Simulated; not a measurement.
# Layer-resolved density of states of Cd(0001)

The density of states of Cd(0001), projected onto the atoms of each layer (PBE, 18 × 18 k-points in the plane). Symbols along the top name the layers, the dashed line is the Fermi level. The brightest or darkest 1 % of values share one colour.

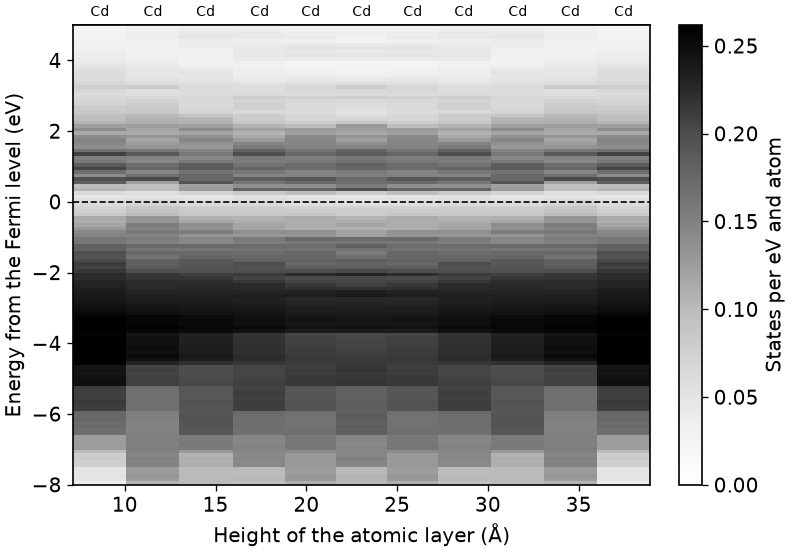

Within 1 eV of the Fermi level the lowest layer holds 0.12 states per eV and atom, the topmost 0.12 and the middle one 0.12.

Unless a measurement is named, the values are calculated.

The run (SCF, bands and DOS, PBE, Cd, 11 atoms, k-mesh 18×18×1, cutoff 420 eV) took 3.6 min on 4 threads of Arm Neoverse V2, shared host.
